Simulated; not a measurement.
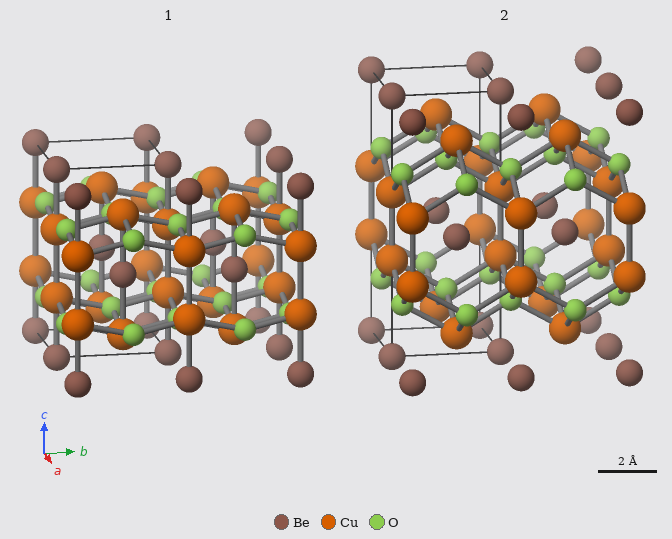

Two geometries of crystalline BeCu$_{2}$O$_{2}$ (built on the CaSi2Ni2-139 type type), drawn at one scale. One is the start of a relaxation, the other its converged end. A ball-and-stick model of the conventional cell (2 times the calculation's cell), repeated 2 × 2 × 1 with one cell outlined, seen slightly off an axis. Lengths and directions refer to the drawn axes.

Level of theory: DFT, PBEsol, plane waves, PAW. (plane-wave cutoff 420 eV; k-point mesh 8 × 8 × 8; occupations fermi dirac; smearing width 0.03 eV; no spin polarisation; cell and atoms relaxed; force threshold 0.01 eV/Å; at most 120 steps)

Q: Which geometry has the lower energy?

A: Structure 1 is the relaxed one. The largest moves relative to the cell, 0.34 Å, are those of Cu atoms. Be and O stay in place. The drawn cell changes as follows: a = b 3.837 → 3.942 Å (+2.7 %), c 9.334 → 6.728 Å (−27.9 %); the volume changes by −23.9 %. Near-neighbour distances that change, for instance: Be–Cu 3.447 → 2.141 Å, Cu–O 2.218 → 2.024 Å, Cu–Cu 2.440 → 2.446 Å. Among the angles between lasting bonds that change: O–Cu–O 119.7° → 153.8°, Cu–O–Cu 119.7° → 153.8°, Cu–Cu–O 120.1° → 103.1°. The space group stays I4/mmm (No. 139). The energy falls by 2.360 eV per cell of the calculation in 14 accepted moves (16 points after the start). The largest force component goes from 2 to 0.00076 eV/Å. The pressure goes from −23.84 to −0.01 GPa. At 2 points the geometry stayed and the basis and grid were re-selected for the new cell (energy shift of 6.9 meV per cell of the calculation at most each time).

Timing: the PBEsol relaxation behind this (5 atoms in its input) took 54 s of wall time on 2 threads of Arm Neoverse V2, with a peak memory of 0.44 GiB. Launch command: `dft run input.yaml --threads 2 --pin off --max-ram 2211MiB --backend cpu --events-out ev --progress --plain --runs-dir out`. The host was shared with other jobs. The program was a development build.
